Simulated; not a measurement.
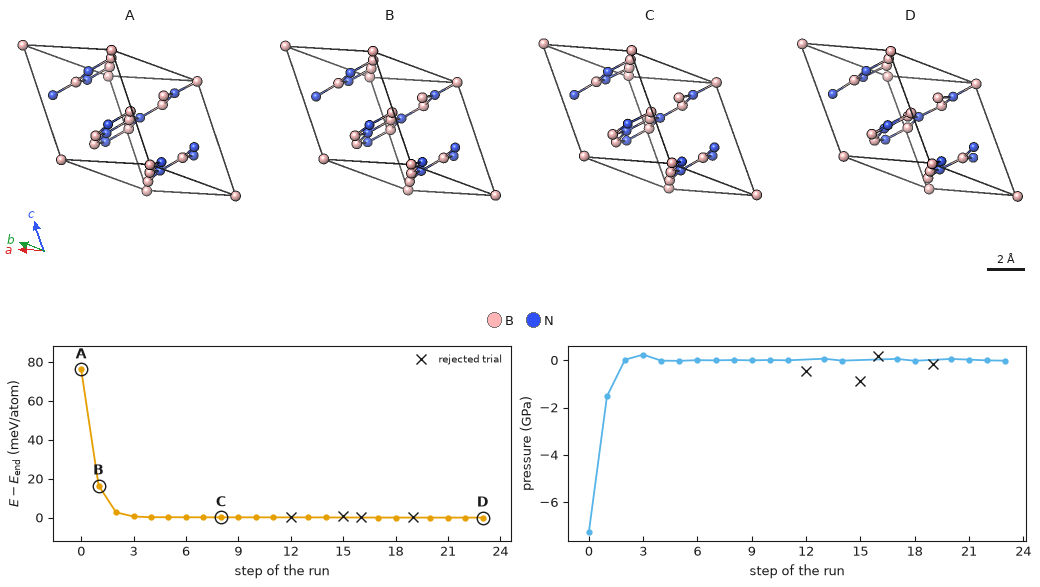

Frames of a relaxation of solid B$_{6}$N$_{5}$ (a generated structure, set up in P1) (coarse preliminary run), marked on the history of the run. Style: ball-and-stick. Shown: the cell of the calculation, from a free direction.

Case: 2 of 12 N atoms taken out at random.

The calculation used DFT PBE+D3(BJ), scalar-relativistic, plane waves, PAW. (plane-wave cutoff 420 eV; k-point mesh 3 × 3 × 2; occupations gaussian; smearing width 0.1 eV; mesh shifted by (0, 0, 0.5); no spin polarisation; cell and atoms relaxed; force threshold 0.04 eV/Å; at most 50 steps)

**What happens along the run?**

The run was cut off at its time limit before the relaxation converged, so the last structure is only a point on the way. A B atom moves most relative to the cell: 0.22 Å roughly along [−3 1 0]. Largest moves by element: B 0.22 Å, N 0.19 Å. Cell: a 6.170 → 6.112 Å (−1.0 %), b 6.170 → 6.110 Å (−1.0 %), c 6.747 → 6.688 Å (−0.9 %), α 66.7° → 64.3°, β 66.7° → 64.2°, γ 75.1° → 73.2°. Volume −6.5 %. Among the contacts that change: B–B 2.512 → 2.099 Å, B–B 2.497 → 2.118 Å, B–B 2.513 → 2.135 Å, B–B 2.459 → 2.123 Å. Bond angles that change, for instance: N–B–N 117.3° → 104.1°, N–B–N 117.6° → 104.6°, N–B–N 125.1° → 114.1°. The space group stays P1 (No. 1). The energy falls by 76.1 meV per atom in 19 accepted moves (23 points after the start). The largest force component goes from 2.6 to 0.016 eV/Å. The pressure goes from −7.28 to −0.02 GPa. The line search rejected the trial steps at points 12, 15, 16, 19 of the run. The run took 70 s on 4 threads of Intel(R) Xeon(R) Platinum 8488C (Sapphire Rapids), with other jobs on the host, peak memory 0.68 GiB. From step 0 to 1: a B atom moves most (0.14 Å), volume −5.2 %, energy −59.7 meV per atom. From step 1 to 8: a B atom moves most (0.13 Å), volume −1.8 %, energy −16.3 meV per atom. From step 8 to 23: N atoms move most (0.14 Å), volume +0.4 %, energy −0.1 meV per atom.

```tsv
step	E − E(0), meV/atom	largest force component, eV/Å	pressure, GPa	volume, Å³/atom	note
0	0.00	2.6409	-7.28	9.775	
1	-59.66	1.5008	-1.53	9.270	
2	-73.45	0.5256	0.02	9.217	
3	-75.57	0.2287	0.23	9.056	
4	-75.94	0.0799	-0.02	9.094	
5	-75.94	0.0446	-0.03	9.110	
6	-75.98	0.0274	0.00	9.106	
7	-76.00	0.0128	-0.01	9.102	
8	-76.01	0.0096	0.01	9.101	
9	-76.01	0.0107	-0.01	9.102	
10	-76.01	0.0126	0.01	9.102	
11	-76.01	0.0215	-0.01	9.105	
12	-75.80	0.2580	-0.45	9.119	rejected
13	-76.02	0.0258	0.06	9.111	
14	-76.05	0.0320	-0.02	9.115	
15	-75.37	0.2800	-0.89	9.139	rejected
16	-75.92	0.1413	0.19	9.112	rejected
17	-76.12	0.0158	0.06	9.114	
18	-76.11	0.0621	-0.02	9.125	
19	-76.02	0.0737	-0.18	9.150	rejected
20	-76.15	0.0323	0.05	9.126	
21	-76.14	0.0159	0.02	9.135	
22	-76.14	0.0134	-0.01	9.137	
23	-76.14	0.0156	-0.02	9.138
```
